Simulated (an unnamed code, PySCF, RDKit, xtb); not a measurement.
# MgBClO: a search for the lowest isomer, part 2 of 2

Given the formula MgBClO and nothing else, which arrangement of the atoms is the most stable in the gas at 298.15 K, and what are its properties?

xtb, the unnamed code and PySCF; isolated molecules. Earlier steps stand in the parts before.

### Step 12. Free energies and the winner

Energies in kcal/mol from c549; G adds the thermal terms to the CCSD(T)/def2-TZVPP energy. The columns left of the relaxed level are at the tight-binding geometries.

```
label              SMILES     spin  r2SCAN-D4/def2-SVP  PBE0-D4/def2-TZVP  HF/def2-TZVPP  MP2/def2-TZVPP  CCSD(T)/def2-TZVPP     G  share at equilibrium     T1
 c549       O=[B][Mg][Cl]  singlet                 0.0                0.0            0.0             0.0                 0.0   0.0               100.0 %  0.014
c205t  [B]1[O][Mg][Cl]1 ‡  triplet                45.3               43.4           33.8            49.3                50.6  49.1               < 0.1 %  0.015
```

‡ marks the bonded skeleton alone, with all bonds drawn single: no Lewis structure was assigned that passes a check against the bond lengths.

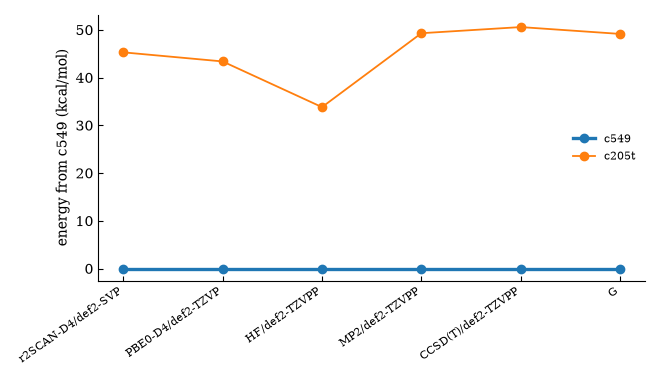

The finalists at each level, measured from c549.

Lowest found: c549, `O=[B][Mg][Cl]`, a singlet of point group C∞v. Bond lengths: B1–Mg3 2.206 Å, Cl2–Mg3 2.173 Å, B1–O4 1.204 Å. Angles: B1–Mg3–Cl2 180.0°, Mg3–B1–O4 180.0°.

```xyz
4

B     0.0000    0.0000   -1.3448
Cl    0.0000    0.0000    3.0332
Mg    0.0000    0.0000    0.8607
O     0.0000    0.0000   -2.5492
```

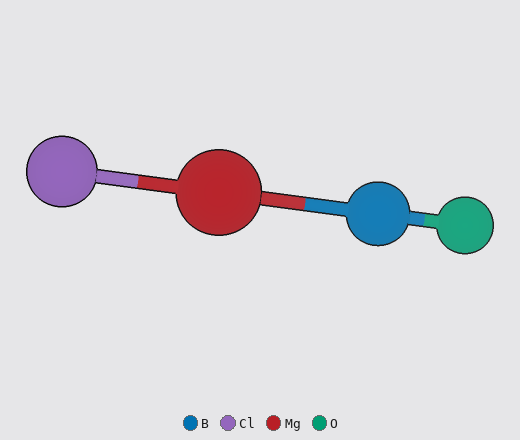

The lowest structure found, seen from a chosen angle (boron blue, chlorine purple, magnesium red, oxygen teal).

### Step 13. Density, orbitals and dipole (PBE0/def2-TZVPD)

Contents of input.yaml:

```yaml
basis:
  gaussian: {orbitals: def2-TZVPD}
crystal:
  periodic: [false, false, false]
  atoms:
    - {symbol: B, position_ang: [0.000000, 0.000000, -1.344778]}
    - {symbol: Cl, position_ang: [0.000000, 0.000000, 3.033247]}
    - {symbol: Mg, position_ang: [0.000000, 0.000000, 0.860729]}
    - {symbol: O, position_ang: [0.000000, 0.000000, -2.549198]}
magnetization: {spin_polarized: false, initial_magnetization: 0}
output: {forces: true, orbitals: {seedname: orbitals}}
hamiltonian: {xc: pbe0}
```

Command:

```
$ dft run input.yaml --threads 2 --pin off --max-ram 4350MiB --events-out events.jsonl --progress --plain --runs-dir runs
```

Output, cut to the lines that bear on the results:

```text
Warning: RAYON_NUM_THREADS=2 ignored (pool sized by the plan → 2); use --threads N
Functional definition: PBE0
  name "PBE0"
[...]
965 factors; their error is unknown
[...]
mean field -20684.92615235 eV, -760.1570153522 hartree, gradient 5.1e-5 eV, S^2 0.000000; 0 other end points of the search recorded, 0 dependent functions left out
[...]
reference -20684.92619992 eV, -760.1570171005 hartree; 21, 21 occupied and 137, 137 virtual orbitals, 965 factors
Total energy: -20684.92619992 eV, -760.1570171005 hartree
Atom 0 at     0.000000     0.000000    -1.344778 Å, force     0.000000     0.000000     0.002866 eV/Å
Atom 1 at     0.000000     0.000000     3.033247 Å, force     0.000000    -0.000000     0.020735 eV/Å
Atom 2 at     0.000000     0.000000     0.860729 Å, force    -0.000000     0.000000    -0.005067 eV/Å
Atom 3 at     0.000000     0.000000    -2.549198 Å, force    -0.000000    -0.000000    -0.018534 eV/Å
Dipole moment:     0.000000    -0.000000     0.337550 e Å
```

It took 2.8 s on 2 threads of Arm Neoverse V1, shared host.

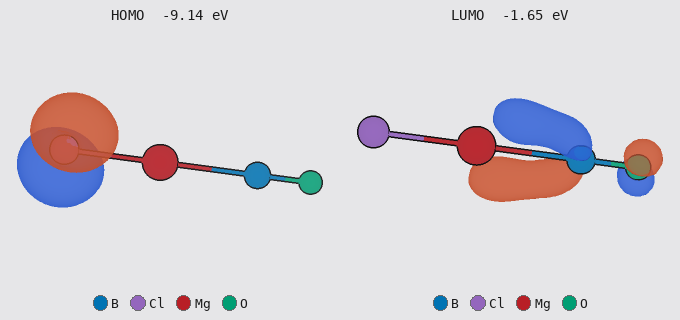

Frontier orbitals of this run, surfaces at ±0.2 Å^-3/2.

### Step 14. Frequencies after a tight-binding relaxation (GFN2-xTB)

Contents of start.xyz:

```xyz
4
c549
B      0.000000     0.000000    -1.344778
Cl     0.000000     0.000000     3.033247
Mg     0.000000     0.000000     0.860729
O      0.000000     0.000000    -2.549198
```

Command:

```
$ xtb start.xyz --gfn 2 --ohess tight
```

Output, cut to the lines that bear on the results:

```text
* xtb version 6.7.1
[...]
          :  # basis functions                  28          :
[...]
          :  # electrons                        18          :
[...]
          :  Hamiltonian                  GFN2-xTB          :
[...]
          :  net charge                          0          :
          :  unpaired electrons                  0          :
[...]
   *** convergence criteria satisfied after 19 iterations ***
[...]
   *** GEOMETRY OPTIMIZATION CONVERGED AFTER 6 ITERATIONS ***
[...]
   *** convergence criteria satisfied after 3 iterations ***
[...]
         ::                     SUMMARY                     ::
         :::::::::::::::::::::::::::::::::::::::::::::::::::::
         :: total energy             -10.490004239069 Eh    ::
         :: gradient norm              0.000034770519 Eh/a0 ::
         :: HOMO-LUMO gap              3.939894463282 eV    ::
         ::.................................................::
         :: SCC energy               -10.558421367402 Eh    ::
         :: -> isotropic ES            0.075703555622 Eh    ::
         :: -> anisotropic ES          0.006024472911 Eh    ::
         :: -> anisotropic XC         -0.003476183880 Eh    ::
         :: -> dispersion             -0.001768421000 Eh    ::
         :: repulsion energy           0.068417128333 Eh    ::
         :: add. restraining           0.000000000000 Eh    ::
         :: total charge              -0.000000000000 e     ::
         :::::::::::::::::::::::::::::::::::::::::::::::::::::
[...]
         9        2.0000           -0.3950951             -10.7511 (HOMO)
        10                         -0.2503064              -6.8112 (LUMO)
[...]
     #   Z          covCN         q      C6AA      α(0)
     1   5          1.661     0.268    36.756    12.776
     2  17          0.733    -0.398   111.826    16.175
     3  12          1.606     0.458   109.639    24.778
     4   8          0.790    -0.328    20.327     6.043
[...]
molecular dipole:
                 x           y           z       tot (Debye)
 q only:       -0.000      -0.000      -0.611
   full:       -0.000      -0.000      -0.550       1.397
molecular quadrupole (traceless):
[...]
          | TOTAL ENERGY              -10.490004239153 Eh   |
          | TOTAL ENTHALPY            -10.475468272401 Eh   |
          | TOTAL FREE ENERGY         -10.509951054919 Eh   |
          | GRADIENT NORM               0.000035787468 Eh/α |
[...]
```

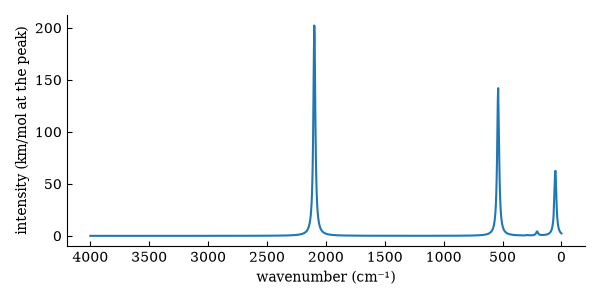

Harmonic infrared spectrum, unscaled, lines broadened by 10 cm⁻¹.

### Step 15. Electronic excitations (TD-B3LYP/def2-SVPD)

An in-house driver calls PySCF's response routines at TD-B3LYP/def2-SVPD; it has no typed input.

Output:

```text
coarse grid: 5424 points
cycle   1  E = -759.9648888184  dE =  3.041e-01  |g| = 8.884e-01  |ddm| = 3.239e+00
cycle   2  E = -758.4687384154  dE =  1.496e+00  |g| = 2.580e+00  |ddm| = 2.793e+00
cycle   3  E = -760.1427061550  dE = -1.674e+00  |g| = 1.818e-01  |ddm| = 1.975e+00
cycle   4  E = -760.1479625714  dE = -5.256e-03  |g| = 1.335e-01  |ddm| = 4.475e-01
cycle   5  E = -760.1525795344  dE = -4.617e-03  |g| = 1.583e-02  |ddm| = 1.800e-01
cycle   6  E = -760.1526432498  dE = -6.372e-05  |g| = 4.360e-03  |ddm| = 2.467e-02
cycle   7  E = -760.1526484315  dE = -5.182e-06  |g| = 9.299e-04  |ddm| = 8.115e-03
final grid: 45696 points
cycle   8  E = -760.2395721914  dE = -8.663e-06  |g| = 6.384e-03  |ddm| = 2.473e-02
cycle   9  E = -760.2395349236  dE =  3.727e-05  |g| = 1.508e-02  |ddm| = 1.486e-02
cycle  10  E = -760.2395802863  dE = -4.536e-05  |g| = 1.010e-03  |ddm| = 1.046e-02
cycle  11  E = -760.2395805455  dE = -2.592e-07  |g| = 1.710e-04  |ddm| = 1.560e-03
cycle  12  E = -760.2395805526  dE = -7.110e-09  |g| = 6.292e-05  |ddm| = 3.454e-04
cycle  13  E = -760.2395805537  dE = -1.088e-09  |g| = 1.059e-05  |ddm| = 9.142e-05
cycle  14  E = -760.2395805537  dE = -2.797e-11  |g| = 3.091e-07  |ddm| = 1.347e-05
converged SCF energy = -760.2395805537

Static polarisability (au): isotropic 52.324, principal 43.756 43.756 69.458

Singlet excitations
state   eV       nm        f      main configurations
  1   6.1019    203.2   0.00000   H-1->L+1 0.50, H->L 0.50
  2   6.1069    203.0   0.00000   H->L+1 0.49, H-1->L 0.49
  3   6.1069    203.0   0.00000   H->L 0.49, H-1->L+1 0.49
  4   6.1095    202.9   0.02800   H->L+2 0.84, H-1->L+2 0.12
  5   6.1095    202.9   0.02800   H-1->L+2 0.84, H->L+2 0.12
  6   6.3506    195.2   0.00950   H-1->L 0.44, H->L+1 0.44, H-2->L+2 0.08
  7   6.5218    190.1   0.00000   H-3->L+1 0.31, H-4->L 0.31, H-3->L 0.17
  8   6.5388    189.6   0.07376   H-2->L+1 0.78, H-2->L 0.14

Triplet excitations (Tamm-Dancoff, eV): 5.5089 5.5089 5.8606
```

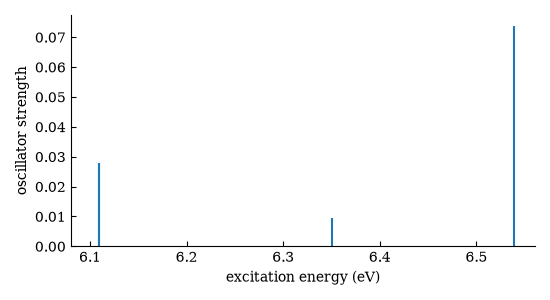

Vertical excitations as sticks.

The roots found:

| excited state | energy (eV) | strength |
| --- | --- | --- |
| 1 | 6.102 | 0.0000 |
| 2 | 6.107 | 0.0000 |
| 3 | 6.107 | 0.0000 |
| 4 | 6.109 | 0.0280 |
| 5 | 6.109 | 0.0280 |
| 6 | 6.351 | 0.0095 |
| 7 | 6.522 | 0.0000 |
| 8 | 6.539 | 0.0738 |

### Step 16. NMR shieldings (GIAO PBE0/pcSseg-1)

An in-house driver calls PySCF's response routines at GIAO PBE0/pcSseg-1; it has no typed input.

Output:

```text
coarse grid: 5424 points
cycle   1  E = -759.8476981364  dE =  3.164e-01  |g| = 8.752e-01  |ddm| = 2.014e+00
cycle   2  E = -758.8025990389  dE =  1.045e+00  |g| = 2.280e+00  |ddm| = 2.023e+00
cycle   3  E = -760.0166422158  dE = -1.214e+00  |g| = 1.823e-01  |ddm| = 1.519e+00
cycle   4  E = -760.0232079470  dE = -6.566e-03  |g| = 9.804e-02  |ddm| = 2.696e-01
cycle   5  E = -760.0251933675  dE = -1.985e-03  |g| = 1.189e-02  |ddm| = 9.396e-02
cycle   6  E = -760.0252264191  dE = -3.305e-05  |g| = 2.833e-03  |ddm| = 9.807e-03
cycle   7  E = -760.0252284059  dE = -1.987e-06  |g| = 6.126e-04  |ddm| = 2.921e-03
final grid: 45696 points
cycle   8  E = -760.0594675112  dE =  3.358e-06  |g| = 1.299e-02  |ddm| = 1.127e-02
cycle   9  E = -760.0593386128  dE =  1.289e-04  |g| = 2.901e-02  |ddm| = 1.859e-02
cycle  10  E = -760.0594979076  dE = -1.593e-04  |g| = 1.030e-03  |ddm| = 1.356e-02
cycle  11  E = -760.0594980582  dE = -1.506e-07  |g| = 1.796e-04  |ddm| = 8.834e-04
cycle  12  E = -760.0594980657  dE = -7.528e-09  |g| = 6.095e-05  |ddm| = 2.629e-04
cycle  13  E = -760.0594980665  dE = -7.831e-10  |g| = 1.501e-05  |ddm| = 5.974e-05
converged SCF energy = -760.0594980665

GIAO shielding tensors (ppm)
atom      isotropic    diamagn.    paramagn.     s11        s22        s33       span
  0 B       83.069     204.266    -121.197     14.369     14.369    220.468    206.099
  1 Cl    1036.498    1148.835    -112.337    978.797    978.797   1151.899    173.102
  2 Mg     486.937     710.060    -223.123    373.717    373.717    713.377    339.661
  3 O      -53.631     396.197    -449.828   -286.220   -286.220    411.549    697.770
```

Isotropic shieldings, averaged over atoms that the bond graph makes equivalent (absolute, not shifts):

```
atoms  shielding (ppm)
   B1             83.1
  Cl2           1036.5
  Mg3            486.9
   O4            -53.6
```

### Step 17. The cation at the same geometry (PBE0/def2-TZVPD)

Contents of input.yaml:

```yaml
crystal:
  periodic: [false, false, false]
  atoms:
    - symbol: B
      position_ang: [0.000000, 0.000000, -1.344778]
    - symbol: Cl
      position_ang: [0.000000, 0.000000, 3.033247]
    - symbol: Mg
      position_ang: [0.000000, 0.000000, 0.860729]
    - symbol: O
      position_ang: [0.000000, 0.000000, -2.549198]
basis:
  gaussian: {orbitals: def2-TZVPD}
total_charge: 1
magnetization: {spin_polarized: true, initial_magnetization: 1}
hamiltonian: {xc: {name: PBE0}}
```

Command:

```
$ dft run input.yaml --threads 2 --pin off --max-ram 4350MiB --events-out events.jsonl --progress --plain --runs-dir runs
```

Output:

```text
Warning: RAYON_NUM_THREADS=2 ignored (pool sized by the plan → 2); use --threads N
[... 2 set-up lines as earlier in the session ...]
  parameter a = 0.25
  parameter kappa = 0.804
  parameter beta = 0.06672455060314922
  exchange = (1 - a)*pbe_x(kappa = kappa, mu = beta*pi^2/3) + a*exact_x
  correlation = pbe_c(beta = beta)
965 factors; their error is unknown
mean field evaluation 1: about -20657.3588 eV, gradient 6.5e1 eV
mean field evaluation 2: about -20397.5437 eV, gradient 1.3e2 eV
mean field evaluation 4: about -20667.8085 eV, gradient 3.1e1 eV
mean field evaluation 8: about -20672.1206 eV, gradient 1.1e1 eV
mean field evaluation 16: about -20673.3302 eV, gradient 3.3e0 eV
mean field evaluation 32: about -20657.3588 eV, gradient 6.5e1 eV
mean field evaluation 64: about -20673.4152 eV, gradient 1.3e0 eV
mean field -20673.54133560 eV, -759.7386310537 hartree, gradient 8.4e-6 eV, S^2 0.760445; 13 other end points of the search recorded, 0 dependent functions left out
reference -20673.54139248 eV, -759.7386331441 hartree; 21, 20 occupied and 137, 138 virtual orbitals, 965 factors
Total energy: -20673.54139248 eV, -759.7386331441 hartree
```

Wall time 34 s (2 threads of Arm Neoverse V1, shared host); peak memory 0.55 GiB.

Difference from the parent: 11.38 eV.

### Step 18. The anion at the same geometry (PBE0/def2-TZVPD)

Contents of input.yaml:

```yaml
crystal:
  periodic: [false, false, false]
  atoms:
    - {symbol: B, position_ang: [0.000000, 0.000000, -1.344778]}
    - {symbol: Cl, position_ang: [0.000000, 0.000000, 3.033247]}
    - {symbol: Mg, position_ang: [0.000000, 0.000000, 0.860729]}
    - {symbol: O, position_ang: [0.000000, 0.000000, -2.549198]}
basis:
  gaussian:
    orbitals: def2-TZVPD
total_charge: -1
magnetization:
  spin_polarized: true
  initial_magnetization: 1
hamiltonian:
  xc: {name: PBE0}
scf:
  lower_state_search: off
```

Command:

```
$ dft run input.yaml --threads 2 --pin off --max-ram 4350MiB --events-out events.jsonl --progress --plain --runs-dir runs
```

Output, cut to the lines that bear on the results:

```text
Warning: RAYON_NUM_THREADS=2 ignored (pool sized by the plan → 2); use --threads N
[... 2 set-up lines as earlier in the session ...]
[...]
965 factors; their error is unknown
[...]
mean field -20685.13994807 eV, -760.1648722000 hartree, gradient 5.9e-6 eV, S^2 0.751711; 0 other end points of the search recorded, 0 dependent functions left out
reference -20685.13998061 eV, -760.1648733960 hartree; 22, 21 occupied and 136, 137 virtual orbitals, 965 factors
Total energy: -20685.13998061 eV, -760.1648733960 hartree
Checks for a lower state left out: stability, starts, cluster_reference, orbital_swaps, neighbouring_geometries, increment
```

Run time: 3.6 s. Hardware: 2 threads of Arm Neoverse V1, shared host.

Parent less the species with the added electron: 0.21 eV.

### Step 19. The triplet at the same geometry (PBE0/def2-TZVPD)

Changes to input.yaml since step 18:

```diff
@@ -8,11 +8,4 @@
 basis:
-  gaussian:
-    orbitals: def2-TZVPD
-total_charge: -1
-magnetization:
-  spin_polarized: true
-  initial_magnetization: 1
-hamiltonian:
-  xc: {name: PBE0}
-scf:
-  lower_state_search: off
+  gaussian: {orbitals: def2-TZVPD}
+magnetization: {spin_polarized: true, initial_magnetization: 2}
+hamiltonian: {xc: pbe0}
```

Command:

```
$ dft run input.yaml --threads 2 --pin off --max-ram 4350MiB --events-out events.jsonl --progress --plain --runs-dir runs
```

Output, cut to the lines that bear on the results:

```text
Warning: RAYON_NUM_THREADS=2 ignored (pool sized by the plan → 2); use --threads N
[... 7 set-up lines as earlier in the session ...]
965 factors; their error is unknown
mean field evaluation 1: about -20665.0702 eV, gradient 4.8e1 eV
mean field evaluation 2: about -20341.0850 eV, gradient 1.3e2 eV
mean field evaluation 4: about -20672.9368 eV, gradient 3.2e1 eV
mean field evaluation 8: about -20678.7086 eV, gradient 2.1e0 eV
mean field evaluation 16: about -20678.8243 eV, gradient 7.7e-3 eV
mean field evaluation 32: about -20679.6231 eV, gradient 1.9e-4 eV
mean field evaluation 64: about -20679.5992 eV, gradient 1.4e0 eV
mean field -20679.62314589 eV, -759.9621334594 hartree, gradient 3.1e-5 eV, S^2 2.007609; 5 other end points of the search recorded, 0 dependent functions left out
reference -20679.62319263 eV, -759.9621351770 hartree; 22, 20 occupied and 136, 138 virtual orbitals, 965 factors
Total energy: -20679.62319263 eV, -759.9621351770 hartree
```

Run time: 18 s. Hardware: 2 threads of Arm Neoverse V1, shared host; peak memory 0.43 GiB.

It lies 5.30 eV above the singlet.

### Step 20. Stability of the closed-shell solution (PBE0/def2-SVP)

Contents of run.py:

```python
from pyscf import gto, dft

mol = gto.M(
    atom=[
    ('B', (0.000000, 0.000000, -1.344778)),
    ('Cl', (0.000000, 0.000000, 3.033247)),
    ('Mg', (0.000000, 0.000000, 0.860729)),
    ('O', (0.000000, 0.000000, -2.549198)),
],
    spin=0,
    max_memory=3100,
    charge=0,
    verbose=3,
    basis='def2-svp',
)

mf = dft.RKS(mol)
mf.xc = 'pbe0'
mf = mf.density_fit(auxbasis='def2-universal-jkfit')
mf.max_cycle = 100
mf.grids.level = 3
mf.kernel()
if not mf.converged:
    mf = mf.newton().run(mf.mo_coeff, mf.mo_occ)

e_tot = mf.e_tot
print(f'total energy: {e_tot:.8f} hartree')
mo_i, mo_e, stable_i, stable_e = mf.stability(internal=True, external=True, return_status=True)
print('stable: internal', stable_i, 'external', stable_e)
```

Command:

```
$ OMP_NUM_THREADS=2 python run.py
```

Output:

```text
converged SCF energy = -759.813452468102
total energy: -759.81345247 hartree
<class 'pyscf.df.df_jk.DFRKS'> wavefunction is stable in the internal stability analysis
<class 'pyscf.df.df_jk.DFRKS'> wavefunction is stable in the real -> complex stability analysis
<class 'pyscf.df.df_jk.DFRKS'> wavefunction is stable in the RHF/RKS -> UHF/UKS stability analysis
stable: internal True external True
```

### Step 21. Outcome

The summary covers parts 1 to 2.

| quantity | value |
| --- | --- |
| lowest structure found | O=[B][Mg][Cl], singlet, C∞v |
| next finalist | [B]1[O][Mg][Cl]1 ‡, triplet, 49.1 kcal/mol higher in G |
| share at equilibrium, among the finalists | 100.0 % |
| funnel | 12 starts, 4 minima at GFN2-xTB, 7 screening runs, 1 rescued, 3 relaxed, 2 ranked |
| harmonic wavenumbers, lowest and highest (PBE0-D4/def2-TZVP) | 81 and 1977 cm⁻¹ |
| rotational constants, same geometry | 0.04153 cm⁻¹ |
| dipole moment (PBE0/def2-TZVPD) | 1.62 D |
| HOMO energy (PBE0/def2-TZVPD) | -9.14 eV |
| LUMO energy (PBE0/def2-TZVPD) | -1.65 eV |
| HOMO–LUMO gap (PBE0/def2-TZVPD) | 7.50 eV |
| lowest excitation (TD-B3LYP/def2-SVPD) | 6.10 eV (f = 0.000) |
| lowest triplet excitation, same level, Tamm-Dancoff | 5.51 eV |
| vertical ionisation energy | 11.38 eV |
| vertical electron affinity | 0.21 eV |
| vertical triplet less singlet | +5.30 eV |

What this shows: The lowest structure found is `O=[B][Mg][Cl]`. Among the finalists first place is clear (49.1 kcal/mol); structures outside the list aren't covered. r2SCAN-D4/def2-SVP, PBE0-D4/def2-TZVP, HF/def2-TZVPP and MP2/def2-TZVPP already put its bonding pattern lowest among the structures in one piece. A candidate that fell apart on refinement lay below the next finalist; fragments are not ranked, and their entropy would favour them further. The search is not exhaustive (a finite list of starts, one conformer a finalist), so a lower isomer can't be ruled out. Bonds to the alkali or alkaline-earth atom are largely ionic, and its place along soft bends is ill-defined.

‡ marks the bonded skeleton alone, with all bonds drawn single: no Lewis structure was assigned that passes a check against the bond lengths.
